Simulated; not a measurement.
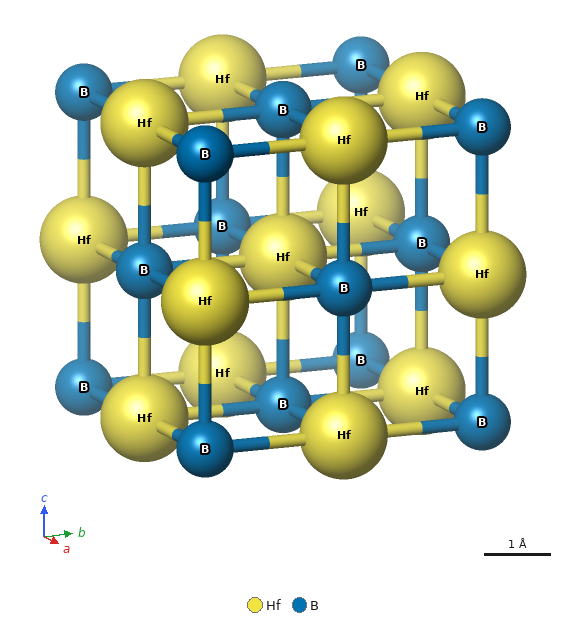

**Figure 1.** The structure (ball-and-stick view of the cell 4 times as large as that of the calculation, set on its symmetry axes, seen slightly off an axis). Near neighbours in the crystal (not all of them lie inside the picture): Hf has 6 B at 2.31 Å; B has 6 Hf at 2.31 Å.

## Run report: HfB, single-point calculation

System: HfB (2 atoms in the cell).
Method: DFT PBE, spin-orbit coupling, plane waves, PAW.

It belongs to a series of runs on one base structure; here: spin-orbit coupling: topological invariants.

Input file
```yaml
crystal:
  lattice:
    - [0.0, 2.3100005622, 2.3100005622]
    - [2.3100005622, 0.0, 2.3100005622]
    - [2.3100005622, 2.3100005622, 0.0]
  atoms:
    - { symbol: Hf, position: [0.5, 0.5, 0.5] }
    - { symbol: B, position: [0.0, 0.0, 0.0] }
basis:
  ecutwfc: 420
  ecutrho_ratio: 4
kpoints:
  mp_grid: { grid: [8, 8, 8] }
hamiltonian:
  xc: pbe
scf:
  occupations: { method: gaussian, width: 0.05 }
output:
  forces: true
  stress: true
  eigenvalues: true
  populations: true
  topological_invariants: true
magnetization:
  noncollinear: true
  spin_orbit: true
```

Command:
```bash
dft run input.yaml --threads 4 --pin off --max-ram 9216MiB --backend cpu --events-out ev --progress --plain --runs-dir out
```

What the program printed
```
band count auto-derived: 44 (N_el = 29.0; filled up to band 29; 38 without output.topological_invariants, output.pair_interaction, output.eigenstates.de_dk, output.active_space.bands or, under a hybrid functional, output.transmission)
Engine: dft, x86_64-unknown-linux-gnu
Pseudopotentials: kind: paw_fr
Pseudopotential: Hf, paw_fr, valence charge 26, recommended cutoff 420 eV (normal), Hf.paw#standard-fr
Pseudopotential: B, paw_fr, valence charge 3, recommended cutoff 420 eV (normal), B.paw#standard-fr
Functional definition: PBE
  parameter kappa = 0.804
  parameter beta = 0.06672455060314922
  exchange = pbe_x(kappa = kappa, mu = beta*pi^2/3)
  correlation = pbe_c(beta = beta)
non-collinear run that drives no moment, with spin-orbit: no starting moment large enough to seed its density (crystal.atoms[].spin), no starting occupations that ask for one, no magnetisation constraint and no magnetic field, so the semilocal B_xc is pinned to zero
Crystal: 2 atoms, lattice volume = 24.653 Å³
Basis set: ecut = 420 eV, 531 PW (Γ), exchange–correlation on 48×48×48 points (8 copies of the dense FFT grid, shifted against one another)
Bands: 44, of which v1, the nominal top of the filled ones, is band 29 counted from 1 (28 counted from 0)
Symmetry: 48 space group operations + 48 with time reversal
Magnetic group: BNS 225.117 (UNI 1619), of the structure as read, at distance tolerance 2.9e-5 Å
k-points: 29 of 512
Projection manifold: j_resolved (fully-relativistic pseudo-atomic orbitals)
Non-local potential: Hf, projectors of the file, l = 0: 3, l = 1: 4, l = 2: 4, l = 3: 6
Non-local potential: B, projectors of the file, l = 0: 2, l = 1: 4, l = 2: 2
PAW form: soft (Blöchl's): semilocal exchange-correlation on the pseudo side does not see the compensation charge
PAW one-centre angular grid: Hf, 590 points (default); XC on 64 Gauss nodes
PAW one-centre angular grid: B, 110 points (default); XC on 64 Gauss nodes
Initial density: superposition of atomic densities (chi_scale 0.1, normalization cell, long waves kept (reshape's long-wave potential 0.00 eV rms))
Initial wavefunctions: pseudopotential atomic-orbital guess
Functional: x = pbe(κ = 0.804, μ = 0.2195149727645171), c = pbe(β = 0.06672455060314922)
SCF iter   1: F=—  HF=-15897.153224 eV  |F-HF|=—  |Δ(HF+E_count)|=         —  Δρ=7.88e-2  dr2=2.10e0  dr2_m=0.00e0 (ungated)  ethr=3.10e-3  |M|=0.00e0 ∫|m|=0.00e0 μB  |m|>n=0.0e0 m-floor=0.0e0 τ_xc=0.0e0  β_m=0.30  ⟨swp⟩=5.4  Hψ=2685  notcnv=0  defer=30
preconditioner: auto → none  [insulator: Δε(μ)=0.075 eV  Ē_g=20.200 eV  σ=0.050 eV  W_gap=0.71  n_scr=14 (ndim 8)  ℏωp=38.9 eV  f_vac=0.000  D(μ)=0.84/eV (n_scr^D=8)  ε∞_Penn≈4.7]
SCF iter   2: F=—  HF=-15896.507973 eV  |F-HF|=—  |Δ(HF+E_count)|=   6.45e-1  Δρ=2.79e-2  dr2=1.64e-1  dr2_m=0.00e0 (ungated)  ethr=3.10e-3  |M|=0.00e0 ∫|m|=0.00e0 μB  |m|>n=0.0e0 m-floor=0.0e0 τ_xc=0.0e0  β_m=0.35  ⟨swp⟩=2.9  Hψ=1146  notcnv=0  defer=258
SCF iter   3: F=—  HF=-15896.456621 eV  |F-HF|=—  |Δ(HF+E_count)|=   5.14e-2  Δρ=1.22e-2  dr2=1.16e-2  dr2_m=0.00e0 (ungated)  ethr=5.64e-4  |M|=0.00e0 ∫|m|=0.00e0 μB  |m|>n=0.0e0 m-floor=0.0e0 τ_xc=0.0e0  β_m=0.42  ⟨swp⟩=2.7  Hψ=1088  notcnv=0  defer=260
SCF iter   4: F=—  HF=-15896.457761 eV  |F-HF|=—  |Δ(HF+E_count)|=   1.14e-3  Δρ=5.49e-3  dr2=2.38e-3  dr2_m=0.00e0 (ungated)  ethr=4.00e-5  |M|=0.00e0 ∫|m|=0.00e0 μB  |m|>n=0.0e0 m-floor=0.0e0 τ_xc=0.0e0  β_m=0.61  ⟨swp⟩=2.3  Hψ=968  notcnv=0  defer=260
SCF iter   5: F=—  HF=-15896.458748 eV  |F-HF|=—  |Δ(HF+E_count)|=   9.88e-4  Δρ=3.60e-4  dr2=9.75e-6  dr2_m=0.00e0 (ungated)  ethr=8.20e-6  |M|=0.00e0 ∫|m|=0.00e0 μB  |m|>n=0.0e0 m-floor=0.0e0 τ_xc=0.0e0  β_m=0.68  ⟨swp⟩=2.6  Hψ=910  notcnv=0  defer=260
SCF iter   6: F=—  HF=-15896.458739 eV  |F-HF|=—  |Δ(HF+E_count)|=   9.80e-6  Δρ=7.70e-5  dr2=6.74e-7  dr2_m=0.00e0 (ungated)  ethr=3.36e-8  |M|=0.00e0 ∫|m|=0.00e0 μB  |m|>n=0.0e0 m-floor=0.0e0 τ_xc=0.0e0  β_m=0.72  ⟨swp⟩=2.2  Hψ=977  notcnv=0  defer=260
SCF iter   7: F=-15896.458738 eV  HF=-15896.458738 eV  |F-HF|=1.08e-9  |Δ(HF+E_count)|=   1.23e-7  Δρ=4.08e-6  dr2=1.49e-9  dr2_m=0.00e0 (ungated)  ethr=3.45e-10  |M|=0.00e0 ∫|m|=0.00e0 μB  |m|>n=0.0e0 m-floor=0.0e0 τ_xc=0.0e0  ⟨swp⟩=12.2  Hψ=3821  notcnv=0
Converged-ψ floor refinement (derivative, response, wavefunction or occupation consumer): ⟨swp⟩=4.6  Hψ=4739  notcnv=0
SCF 1 converged in 7 iterations: F = -15896.458738 eV  dr2 = 1.49e-9
  greatest PAW one-centre occupation: 0.998 electrons in one spin orbital (limit 2), on the Hf atom at site 0 (counted from 0), in its partial waves of l = 0
SCF converged after 7 iterations
Magnetization: |M| = 0.0000 μB,  M = (+0.0000, +0.0000, +0.0000) μB
Absolute magnetization: 0.0000 μB (∫|m|)
  site 0: m = (+0.0000, +0.0000, +0.0000) μB, |m| = 0.0000 μB  (R = 0.95 Å)
  site 1: m = (+0.0000, +0.0000, +0.0000) μB, |m| = 0.0000 μB  (R = 0.95 Å)
Free energy (F): -15896.458738 eV
Harris-Foulkes:  -15896.458738 eV  (|F-HF|=1.08e-9)
Internal energy: -15896.456306 eV  (E = F + TS)
E sigma→0 (E₀):  -15896.457522 eV
Entropy (-TS):   -0.002433 eV (-1.216 meV/atom)
Fermi energy:    19.727230 eV
--- Per-component energies (eV) ---
  E_band       = 120.676742
  E_kinetic    = 479.147752
  E_local      = -5012.084746  (includes V_loc(G=0)·N_el)
  E_nonlocal   = -1231.222916
  E_hartree    = 2388.762606
  E_xc         = -334.734840
  E_vxc        = -308.121404  (∫ρ·V_xc dr)
  E_paw        = -7027.030850  (= ΣΔE_a)
  E_vpaw       = 1415.434119  (= ΣTr[D̂ρ^β])
  E_aug_tail   = -0.000004  (compensation charges beyond the density's cutoff)
  E_ewald      = -5159.293307
  E_smearing   = -0.002433  (= −TS)
  E_closure    = -0.000000  (closes the sum)
  Σ components = -15896.458738   (vs F -15896.458738, Δ=0.00e0)
--- Forces (eV/Å), atoms counted from 1 ---
  atom   1  Hf     0.00000000    -0.00000000    -0.00000000
  atom   2  B     -0.00000000     0.00000000     0.00000000
  max |Σ_I F_I| component: 1.41e-28 eV/Å
--- Stress (GPa, compression-positive) ---
       28.926776       0.000000       0.000000
       -0.000000      28.926776      -0.000000
        0.000000      -0.000000      28.926776
  P = ⅓ Tr σ = 28.9268 GPa (289.268 kbar)
--- Band table (eV; the first three rows and the last of 29) ---
  k-point 0: bands = ["-40.1087", "-40.1087", "-14.3349", "-14.3349", "-6.5337", "-6.5337", "-6.5337", "-6.5337", "8.9773", "8.9773", "8.9773", "8.9773", "8.9920", "8.9920", "10.1029", "10.1029", "10.6717", "10.6717", "10.7212", "10.7212", "10.7419", "10.7419", "10.7419", "10.7419", "21.7285", "21.7285", "21.7285", "21.7285", "22.0123", "22.0123", "23.5473", "23.5473", "23.7723", "23.7723", "23.7723", "23.7723", "23.8887", "23.8887", "23.8887", "23.8887", "31.3500", "31.3500", "32.6321", "32.6321"]
  k-point 1: bands = ["-40.1020", "-40.1020", "-14.3605", "-14.3605", "-6.6345", "-6.6345", "-6.5474", "-6.5474", "8.9776", "8.9776", "8.9792", "8.9792", "8.9917", "8.9917", "10.5352", "10.5352", "10.6878", "10.6878", "10.7219", "10.7219", "10.7393", "10.7393", "10.7434", "10.7434", "20.5786", "20.5786", "21.0978", "21.0978", "21.2778", "21.2778", "22.5935", "22.5935", "22.7003", "22.7003", "24.2817", "24.2817", "26.4329", "26.4329", "26.4865", "26.4865", "32.4440", "32.4440", "33.0925", "33.0925"]
  k-point 2: bands = ["-40.0859", "-40.0859", "-14.4229", "-14.4229", "-6.8658", "-6.8658", "-6.5803", "-6.5803", "8.9788", "8.9788", "8.9845", "8.9845", "8.9913", "8.9913", "10.6842", "10.6842", "10.7202", "10.7202", "10.7349", "10.7349", "10.7409", "10.7409", "11.7538", "11.7538", "18.6804", "18.6804", "19.5788", "19.5788", "19.6962", "19.6962", "23.6466", "23.6466", "23.7085", "23.7085", "24.8841", "24.8841", "29.4455", "29.4455", "29.5131", "29.5131", "33.0321", "33.0321", "34.9936", "34.9936"]
  k-point 28: bands = ["-40.0475", "-40.0475", "-14.5642", "-14.5642", "-7.1096", "-7.1096", "-6.9445", "-6.9445", "8.9851", "8.9851", "8.9867", "8.9867", "8.9949", "8.9949", "10.7137", "10.7137", "10.7156", "10.7156", "10.7340", "10.7340", "10.7389", "10.7389", "14.0093", "14.0093", "18.0310", "18.0310", "18.3779", "18.3779", "18.6174", "18.6174", "25.1433", "25.1433", "25.2114", "25.2114", "27.5425", "27.5425", "27.6961", "27.6961", "30.8724", "30.8724", "35.9313", "35.9313", "36.0328", "36.0328"]
--- Löwdin populations: 2 sites ---
  site symbol       q [e]
     0     Hf     25.4226
     1      B      3.5533
  spilling = 0.000833 (of n_electrons = 29.000000)
--- Topological invariants of the lowest 29 bands, as many as the electrons (of this functional, at the state reached) ---
  no Z2 indices: the filled and the empty bands touch
  bands 29 and 30 are not found separated in these cells of the mesh, within one of each symmetry-equivalent set of those that the search began with, neighbours on one line: 60
    smallest gap kept 0 eV, known to 1.7e-4 eV, at k = (0.3750, 0.3750, 0.5000) in reciprocal vectors, cells: 60
  smallest direct gap kept (no minimum is searched for): 0 eV, known to 1.7e-4 eV, at k = (0.0000, 0.0000, 0.0000) in reciprocal vectors
  plane       ν
  k1 = 0      –   in a cell that reaches it, or an image of one, bands 29 and 30 touch: smallest gap kept 0 eV, known to 1.7e-4 eV, at k = (0.0000, 0.0000, 0.0000) in reciprocal vectors
  k1 = 1/2    –   in a cell that reaches it, or an image of one, bands 29 and 30 touch: smallest gap kept 0 eV, known to 1.7e-4 eV, at k = (0.0000, 0.0000, 0.5000) in reciprocal vectors
  k2 = 0      –   in a cell that reaches it, or an image of one, bands 29 and 30 touch: smallest gap kept 0 eV, known to 1.7e-4 eV, at k = (0.0000, 0.0000, 0.0000) in reciprocal vectors
  k2 = 1/2    –   in a cell that reaches it, or an image of one, bands 29 and 30 touch: smallest gap kept 0 eV, known to 1.7e-4 eV, at k = (0.0000, 0.0000, 0.5000) in reciprocal vectors
  k3 = 0      –   in a cell that reaches it, or an image of one, bands 29 and 30 touch: smallest gap kept 0 eV, known to 1.7e-4 eV, at k = (0.0000, 0.0000, 0.0000) in reciprocal vectors
  k3 = 1/2    –   in a cell that reaches it, or an image of one, bands 29 and 30 touch: smallest gap kept 0 eV, known to 1.7e-4 eV, at k = (0.0000, 0.0000, 0.5000) in reciprocal vectors
```

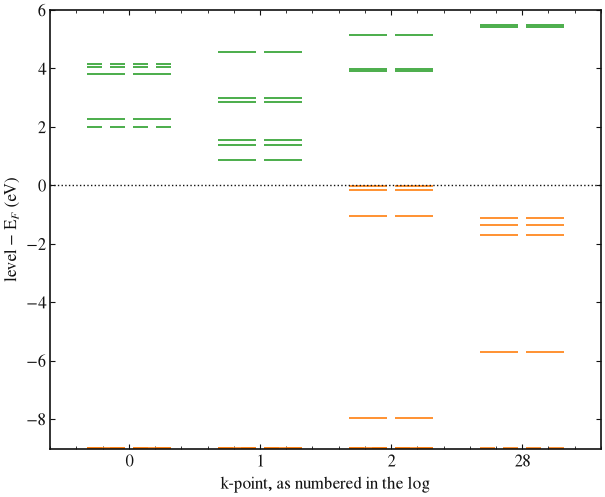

**Figure 2.** Kohn–Sham levels near the Fermi level (dotted) at the few k-points that the log prints; levels within 0.02 eV of each other stand side by side. The system is metallic on the full mesh.

Key numbers

```json
{"quantity": "outcome", "value": "converged"}
{"quantity": "space group (tolerance 0.01 Å)", "value": "Fm-3m (225)"}
{"quantity": "electrons treated", "value": "29"}
{"quantity": "free energy", "value": "−15896.4587 eV"}
{"quantity": "Fermi energy", "value": "19.727 eV"}
{"quantity": "gap on the k-point mesh", "value": "none (metallic)"}
{"quantity": "net moment of the cell", "value": "0.00 μB"}
{"quantity": "integrated absolute moment", "value": "0.00 μB"}
{"quantity": "pressure", "value": "28.93 GPa"}
{"quantity": "largest force (length of the vector)", "value": "under 0.001 eV/Å"}
{"quantity": "hardware", "value": "4 threads of AMD EPYC (Zen 3), 189 GiB of memory available, shared host"}
{"quantity": "wall time", "value": "4.7 s (CPU time 14 s)"}
{"quantity": "peak memory", "value": "0.52 GiB"}
```

Notes

The cell is under a pressure of 29 GPa at this level, so it is not at its equilibrium volume.
